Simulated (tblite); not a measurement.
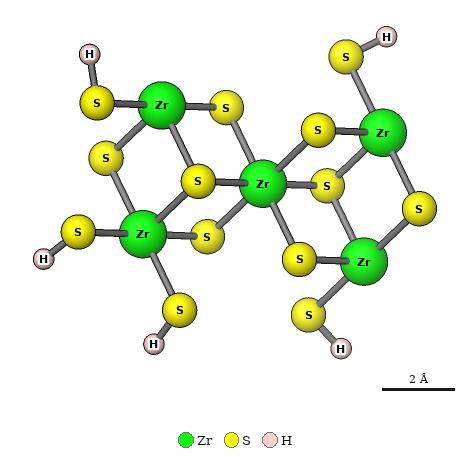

Fig. 1: The structure as given in the input (ball-and-stick view, seen at a tilt). Sticks mark near contacts.

## Run report: Zr5H5S13 (charge −1), geometry relaxation (part 1 of 3)

- system: Zr5H5S13, charge −1
- method: GFN1-xTB geometry optimisation, gas phase (tblite 0.8.0)

## Input file
```
{"job": {"kind": "relax", "xc": "GFN1-xTB", "basis": "xTB"}, "charge": -1, "multiplicity": 1}
Zr    -3.221900     0.662700    -0.040200
Zr     4.090000     0.667100    -0.045500
Zr     0.438400     0.662200    -0.037600
Zr    -1.397500    -2.500800    -0.044800
Zr     2.262200     3.833000    -0.035200
S     -3.230100    -1.449100    -1.491200
S     -5.056700    -0.390400     1.408100
S     -1.393400     1.723800    -1.487100
S     -1.394100    -0.394200     1.411000
S      2.260400     1.720300    -1.487000
S      4.091100    -1.449800    -1.490700
S      4.090700     2.775600     1.411400
S      2.259800    -0.391400     1.416400
S      0.435400    -1.449200    -1.491300
S      0.431000     2.782700     1.411600
S     -3.228700    -3.561100     1.417700
S      0.433600    -3.559800     1.412300
S      0.432100     4.887300    -1.489600
H      1.084800     6.025700    -1.895100
H     -3.390300    -4.747900     0.750800
H      0.597100    -4.745000     0.749600
H     -6.042500     0.550700     1.265700
H      5.446600    -1.636000    -1.613700
```

The first line tells a small driver script what to run in tblite; the rest is the geometry in Å.

Run on 2 CPU threads, shared host.

Command:
```bash
OMP_NUM_THREADS=2 python <driver script> task.json out
```

## What the program printed
```
step      E/eV     max force
  0   -1589.90576    3.628
  1   -1590.92582    3.143
  2   -1592.29202    4.207
  3   -1592.69221    1.113
  4   -1592.90554    0.975
  5   -1593.32778    1.244
  6   -1593.46367    1.020
  7   -1593.72484    0.755
  8   -1593.82137    0.732
  9   -1593.92424    0.663
 10   -1593.98782    0.684
 11   -1594.06624    0.563
 12   -1594.13139    0.763
 13   -1594.21345    0.766
 14   -1594.32870    0.656
 15   -1594.47233    0.789
 16   -1594.59993    0.703
 17   -1594.69817    0.649
 18   -1594.77150    0.525
 19   -1594.82107    0.601
 20   -1594.87696    0.714
 21   -1594.95001    0.796
 22   -1595.02291    0.798
 23   -1595.07084    0.744
 24   -1595.11648    0.682
 25   -1595.16421    0.651
 26   -1595.23173    0.521
 27   -1595.26460    0.561
 28   -1595.31962    0.635
 29   -1595.36244    0.588
 30   -1595.41518    0.542
 31   -1595.44805    0.513
 32   -1595.48277    0.553
 33   -1595.52776    0.489
 34   -1595.57981    0.563
 35   -1595.60907    0.616
 36   -1595.66470    0.663
 37   -1595.71201    0.565
 38   -1595.72817    1.058
 39   -1595.79226    0.419
 40   -1595.81437    0.417
 41   -1595.85078    0.440
 42   -1595.87692    0.528
 43   -1595.92517    0.477
 44   -1595.95734    0.396
 45   -1595.97841    0.324
 46   -1595.98755    0.408
 47   -1596.00380    0.318
 48   -1596.02144    0.343
 49   -1596.03836    0.354
 50   -1596.05167    0.238
 51   -1596.06363    0.220
 52   -1596.07225    0.144
 53   -1596.07841    0.147
 54   -1596.08402    0.156
 55   -1596.09124    0.205
 56   -1596.10063    0.232
 57   -1596.11098    0.203
 58   -1596.11916    0.234
 59   -1596.12708    0.245
 60   -1596.13406    0.226
 61   -1596.14443    0.160
 62   -1596.14987    0.161
 63   -1596.15885    0.168
 64   -1596.16548    0.198
 65   -1596.17154    0.251
 66   -1596.17783    0.181
 67   -1596.18217    0.140
 68   -1596.18871    0.129
 69   -1596.19182    0.134
 70   -1596.19738    0.140
 71   -1596.20085    0.119
 72   -1596.20428    0.137
 73   -1596.20767    0.147
 74   -1596.21148    0.185
 75   -1596.21534    0.171
 76   -1596.21867    0.144
 77   -1596.22181    0.108
 78   -1596.22405    0.119
 79   -1596.22641    0.104
 80   -1596.22858    0.104
 81   -1596.23104    0.105
 82   -1596.23388    0.117
 83   -1596.23713    0.120
 84   -1596.24040    0.107
 85   -1596.24332    0.102
 86   -1596.24573    0.130
 87   -1596.24847    0.152
 88   -1596.25205    0.161
 89   -1596.25638    0.161
 90   -1596.26119    0.135
 91   -1596.26657    0.147
 92   -1596.27080    0.135
 93   -1596.27443    0.130
 94   -1596.27727    0.114
 95   -1596.28072    0.131
 96   -1596.28499    0.159
 97   -1596.29021    0.163
 98   -1596.29515    0.210
 99   -1596.30040    0.140
100   -1596.30380    0.258
101   -1596.30878    0.129
102   -1596.31236    0.102
103   -1596.31609    0.118
104   -1596.32040    0.148
105   -1596.32688    0.145
106   -1596.33058    0.278
107   -1596.33537    0.281
108   -1596.34091    0.244
109   -1596.34643    0.152
110   -1596.35370    0.259
111   -1596.35975    0.199
112   -1596.36525    0.160
113   -1596.37284    0.181
114   -1596.37877    0.268
115   -1596.38503    0.357
116   -1596.39202    0.321
117   -1596.40005    0.286
118   -1596.41064    0.199
119   -1596.41612    0.187
120   -1596.42147    0.203
121   -1596.42749    0.182
122   -1596.43583    0.243
123   -1596.44456    0.235
124   -1596.45244    0.197
125   -1596.45372    0.458
126   -1596.45971    0.288
127   -1596.46685    0.245
128   -1596.47279    0.114
129   -1596.48100    0.168
130   -1596.49114    0.107
131   -1596.49295    0.114
132   -1596.49492    0.097
133   -1596.49762    0.091
134   -1596.49957    0.103
135   -1596.50191    0.104
136   -1596.50402    0.117
137   -1596.50611    0.107
138   -1596.50835    0.143
139   -1596.51164    0.166
140   -1596.51591    0.149
141   -1596.51979    0.102
142   -1596.52237    0.098
143   -1596.52424    0.103
144   -1596.52630    0.112
145   -1596.52939    0.119
146   -1596.53330    0.113
147   -1596.53679    0.108
148   -1596.53942    0.097
149   -1596.54140    0.112
150   -1596.54379    0.104
151   -1596.54628    0.094
152   -1596.54826    0.069
153   -1596.54982    0.055
154   -1596.55138    0.078
155   -1596.55267    0.053
156   -1596.55360    0.051
157   -1596.55435    0.053
158   -1596.55516    0.050
159   -1596.55611    0.064
160   -1596.55704    0.079
161   -1596.55792    0.080
162   -1596.55881    0.066
163   -1596.55969    0.054
164   -1596.56035    0.042
165   -1596.56077    0.037
166   -1596.56111    0.037
167   -1596.56159    0.045
168   -1596.56233    0.049
169   -1596.56325    0.052
170   -1596.56408    0.058
171   -1596.56487    0.057
172   -1596.56556    0.052
173   -1596.56632    0.053
174   -1596.56687    0.070
175   -1596.56761    0.074
176   -1596.56854    0.081
177   -1596.57016    0.085
178   -1596.57200    0.098
179   -1596.57332    0.057
180   -1596.57389    0.113
181   -1596.57434    0.060
182   -1596.57487    0.049
183   -1596.57591    0.053
184   -1596.57769    0.078
185   -1596.57944    0.147
186   -1596.58094    0.103
187   -1596.58185    0.038
188   -1596.58226    0.038
189   -1596.58242    0.033
190   -1596.58265    0.030
191   -1596.58292    0.026
192   -1596.58310    0.025
193   -1596.58329    0.026
194   -1596.58355    0.027
195   -1596.58394    0.032
196   -1596.58439    0.026
197   -1596.58483    0.044
198   -1596.58520    0.028
199   -1596.58549    0.027
200   -1596.58570    0.032
201   -1596.58581    0.026
202   -1596.58588    0.022
203   -1596.58595    0.019
```

## Trajectory as extended XYZ (Å, eV, eV/Å), 24 frames, from step=0 to step=203
```
23
Properties=species:S:1:pos:R:3:forces:R:3 step=0 energy=-1589.90576
Zr   -3.2219    0.6627   -0.0402    1.6050  -2.7840  -0.9640
Zr    4.0900    0.6671   -0.0455   -3.4010  -0.8380   0.9440
Zr    0.4384    0.6622   -0.0376   -0.7090  -0.8150  -0.4400
Zr   -1.3975   -2.5008   -0.0448    0.3970   0.7310   0.8230
Zr    2.2622    3.8330   -0.0352   -2.2890  -2.6140   0.9240
S    -3.2301   -1.4491   -1.4912    0.3260   1.1360   1.0420
S    -5.0567   -0.3904    1.4081    0.1820   1.5160  -0.6970
S    -1.3934    1.7238   -1.4871   -1.2140  -0.5220   1.3770
S    -1.3941   -0.3942    1.4110   -0.6320   0.2990  -0.5420
S     2.2604    1.7203   -1.4870    1.1840   0.7140   0.4950
S     4.0911   -1.4498   -1.4907    1.2380   1.1210   0.6740
S     4.0907    2.7756    1.4114   -0.0870   0.0150  -1.6540
S     2.2598   -0.3914    1.4164    1.6000   1.0900  -1.2590
S     0.4354   -1.4492   -1.4913   -0.8440   0.1640   0.9500
S     0.4310    2.7827    1.4116    1.5860   0.9420  -1.1860
S    -3.2287   -3.5611    1.4177    0.5840  -0.4540  -0.9010
S     0.4336   -3.5598    1.4123   -0.6230  -0.3820  -0.8660
S     0.4321    4.8873   -1.4896    1.5990   0.5080   0.5910
H     1.0848    6.0257   -1.8951   -0.2970  -0.4030   0.0760
H    -3.3903   -4.7479    0.7508    0.0540   0.4940   0.2800
H     0.5971   -4.7450    0.7496   -0.0550   0.4440   0.2470
H    -6.0425    0.5507    1.2657    0.2920  -0.3640   0.1060
H     5.4466   -1.6360   -1.6137   -0.4950   0.0030  -0.0210
23
Properties=species:S:1:pos:R:3:forces:R:3 step=1 energy=-1590.92582
Zr   -3.1990    0.6229   -0.0540    1.2650  -2.4470  -0.8490
Zr    4.0414    0.6551   -0.0320   -2.9300  -0.7240   0.8770
Zr    0.4283    0.6506   -0.0439   -0.6740  -0.7600  -0.5640
Zr   -1.3919   -2.4904   -0.0330    0.3880   0.5760   0.8000
Zr    2.2295    3.7957   -0.0220   -1.9800  -2.2420   0.8400
S    -3.2254   -1.4329   -1.4764    0.2730   0.9510   0.8510
S    -5.0541   -0.3687    1.3981    0.4050   1.2300  -0.6350
S    -1.4107    1.7163   -1.4674   -1.0560  -0.4450   1.2550
S    -1.4031   -0.3899    1.4033   -0.4710   0.2510  -0.3450
S     2.2773    1.7305   -1.4799    0.9440   0.5770   0.3400
S     4.1088   -1.4338   -1.4810    0.8650   1.0570   0.6470
S     4.0894    2.7758    1.3877   -0.0670   0.0140  -1.5370
S     2.2827   -0.3758    1.3984    1.3860   0.9310  -1.0350
S     0.4234   -1.4468   -1.4777   -0.7690   0.1890   0.8690
S     0.4536    2.7961    1.3946    1.3510   0.8110  -0.9860
S    -3.2204   -3.5676    1.4048    0.5860  -0.1670  -0.7120
S     0.4247   -3.5653    1.3999   -0.6020  -0.1370  -0.6590
S     0.4550    4.8945   -1.4812    1.3340   0.2380   0.6440
H     1.0805    6.0199   -1.8940   -0.1250  -0.1160  -0.0310
H    -3.3895   -4.7409    0.7548    0.0120   0.1930   0.1160
H     0.5963   -4.7387    0.7532   -0.0220   0.1790   0.0980
H    -6.0383    0.5455    1.2672    0.0380  -0.1220   0.0730
H     5.4395   -1.6360   -1.6140   -0.1500  -0.0380  -0.0570
23
Properties=species:S:1:pos:R:3:forces:R:3 step=2 energy=-1592.29202
Zr   -3.1179    0.4673   -0.1079   -0.4760   0.7450   0.8650
Zr    3.8549    0.6090    0.0235    2.3420   1.6930  -2.0770
Zr    0.3857    0.6024   -0.0789   -0.2730   0.0130  -0.5750
Zr   -1.3674   -2.4535    0.0175    0.0860  -0.0240   0.6730
Zr    2.1035    3.6529    0.0313    2.4500   1.1340  -2.0040
S    -3.2080   -1.3722   -1.4220    0.0300  -1.6860  -1.1970
S    -5.0295   -0.2900    1.3579    0.9670   0.4350  -0.4600
S    -1.4779    1.6880   -1.3878   -0.2970   0.0190   0.5620
S    -1.4335   -0.3739    1.3807    0.3710  -0.1010   0.6700
S     2.3378    1.7674   -1.4579   -0.1080  -0.1050  -0.7280
S     4.1649   -1.3669   -1.4402   -0.1560   0.7260   0.4920
S     4.0851    2.7767    1.2904    0.0070  -0.0290  -1.0430
S     2.3709   -0.3165    1.3323   -2.8090  -1.7210   2.6160
S     0.3746   -1.4351   -1.4226   -0.3950  -0.0380   0.2570
S     0.5397    2.8478    1.3317   -2.8570  -1.4570   2.4550
S    -3.1835   -3.5793    1.3592    0.5280   0.5390  -0.1960
S     0.3867   -3.5749    1.3576   -0.3430   0.3650  -0.0170
S     0.5401    4.9106   -1.4408    0.4870  -0.4380   0.7320
H     1.0720    6.0115   -1.8955    0.3370   0.6280  -0.3230
H    -3.3886   -4.7275    0.7628   -0.1120  -0.5740  -0.2850
H     0.5948   -4.7263    0.7599    0.0730  -0.4630  -0.2520
H    -6.0349    0.5368    1.2719   -0.6040   0.4840  -0.0090
H     5.4287   -1.6382   -1.6175    0.7500  -0.1450  -0.1560
23
Properties=species:S:1:pos:R:3:forces:R:3 step=3 energy=-1592.69221
Zr   -3.1391    0.5069   -0.0888    0.0900  -0.7310  -0.0690
Zr    3.9151    0.6338   -0.0068   -0.7340   0.0190   0.2010
Zr    0.3923    0.6128   -0.0764   -0.3100  -0.2010  -0.4330
Zr   -1.3719   -2.4614    0.0127    0.1280   0.1780   0.6030
Zr    2.1519    3.6931    0.0021   -0.3860  -0.6290   0.1540
S    -3.2114   -1.4000   -1.4440    0.1500  -0.3350  -0.1590
S    -5.0265   -0.3027    1.3623    0.5570   0.7410  -0.4490
S    -1.4663    1.6941   -1.3997   -0.5260  -0.0870   0.7010
S    -1.4239   -0.3781    1.3913    0.0740   0.0100   0.3390
S     2.3242    1.7588   -1.4689    0.1570   0.0780  -0.4230
S     4.1519   -1.3747   -1.4445    0.3160   0.7070   0.4470
S     4.0861    2.7762    1.3019    0.0670   0.0230  -1.1100
S     2.3273   -0.3443    1.3694   -0.0840   0.0570   0.1340
S     0.3815   -1.4380   -1.4320   -0.4600   0.0340   0.3830
S     0.4962    2.8239    1.3667   -0.0750  -0.0560   0.1180
S    -3.1867   -3.5724    1.3670    0.4470   0.1510  -0.3580
S     0.3917   -3.5699    1.3662   -0.3270   0.0700  -0.2020
S     0.5265    4.9036   -1.4431    0.7450  -0.0400   0.5720
H     1.0766    6.0185   -1.8979    0.1310   0.2590  -0.1720
H    -3.3897   -4.7351    0.7587   -0.0400  -0.1980  -0.0990
H     0.5958   -4.7327    0.7564    0.0180  -0.1660  -0.1000
H    -6.0407    0.5427    1.2709   -0.2630   0.1910   0.0240
H     5.4372   -1.6390   -1.6181    0.3240  -0.0750  -0.1010
23
Properties=species:S:1:pos:R:3:forces:R:3 step=4 energy=-1592.90554
Zr   -3.1298    0.4821   -0.0927   -0.1100  -0.3740   0.0840
Zr    3.8926    0.6351   -0.0058   -0.3960   0.0970   0.1620
Zr    0.3824    0.6047   -0.0878   -0.1920  -0.0290  -0.2850
Zr   -1.3671   -2.4547    0.0286    0.0260   0.1260   0.4830
Zr    2.1415    3.6725    0.0026   -0.1800  -0.3660   0.1230
S    -3.2073   -1.4033   -1.4440    0.1330  -0.6100  -0.3560
S    -5.0134   -0.2821    1.3502    0.3880   0.7140  -0.3670
S    -1.4821    1.6897   -1.3794   -0.4020   0.0380   0.5280
S    -1.4253   -0.3765    1.3951    0.1660  -0.0280   0.4670
S     2.3332    1.7639   -1.4741   -0.0080  -0.0270  -0.6050
S     4.1625   -1.3553   -1.4323    0.3670   0.5560   0.3500
S     4.0864    2.7765    1.2726    0.1370   0.0500  -0.9640
S     2.3260   -0.3431    1.3732   -0.2920  -0.0470   0.2630
S     0.3684   -1.4364   -1.4198   -0.3590  -0.0410   0.2110
S     0.4945    2.8238    1.3701   -0.2470  -0.1770   0.2380
S    -3.1748   -3.5703    1.3561    0.3370   0.0530  -0.3080
S     0.3819   -3.5692    1.3584   -0.1850  -0.0340  -0.1160
S     0.5480    4.9038   -1.4286    0.6500   0.0780   0.4620
H     1.0782    6.0226   -1.9013    0.1160   0.1940  -0.1430
H    -3.3905   -4.7376    0.7576   -0.0260  -0.1420  -0.0770
H     0.5960   -4.7347    0.7553    0.0070  -0.1300  -0.0850
H    -6.0454    0.5454    1.2718   -0.1940   0.1490   0.0220
H     5.4422   -1.6407   -1.6203    0.2660  -0.0510  -0.0870
23
Properties=species:S:1:pos:R:3:forces:R:3 step=5 energy=-1593.32778
Zr   -3.1084    0.4034   -0.0982   -0.4270   0.2780   0.2190
Zr    3.8217    0.6454   -0.0017    0.2480   0.1240   0.2230
Zr    0.3488    0.5828   -0.1277    0.1740   0.5660   0.3240
Zr   -1.3540   -2.4313    0.0894   -0.3180   0.0700  -0.0690
Zr    2.1113    3.6051    0.0044    0.1430   0.1740   0.2180
S    -3.1912   -1.4390   -1.4596    0.1090  -1.0540  -0.6520
S    -4.9660   -0.1978    1.3038   -0.4670   0.5750   0.0970
S    -1.5399    1.6800   -1.3050    0.0040   0.5260  -0.0890
S    -1.4231   -0.3729    1.4233    0.3350  -0.0450   0.7420
S     2.3574    1.7766   -1.5121   -0.4580  -0.2980  -1.0580
S     4.2077   -1.2823   -1.3864    0.6050  -0.0370  -0.0300
S     4.0929    2.7795    1.1570    0.4740   0.2250  -0.3570
S     2.3057   -0.3450    1.3980   -0.6200  -0.1720   0.3840
S     0.3199   -1.4346   -1.3796    0.0120  -0.3540  -0.4390
S     0.4755    2.8141    1.3925   -0.4680  -0.3690   0.3630
S    -3.1309   -3.5653    1.3144   -0.1830  -0.3790  -0.0430
S     0.3495   -3.5710    1.3323    0.4040  -0.4600   0.2370
S     0.6318    4.9100   -1.3728    0.2570   0.6000   0.0020
H     1.0858    6.0389   -1.9150    0.0670  -0.0610  -0.0120
H    -3.3931   -4.7478    0.7528    0.0300   0.0560  -0.0040
H     0.5968   -4.7430    0.7499   -0.0290  -0.0230  -0.0420
H    -6.0636    0.5570    1.2751    0.0730   0.0010   0.0050
H     5.4634   -1.6467   -1.6292    0.0350   0.0560  -0.0190
```

The GFN1-xTB geometry optimisation behind this (23 atoms in its input) took 8.7 s on 2 threads of Arm Neoverse V1, with a peak memory of 0.16 GiB. The machine was shared with other jobs.
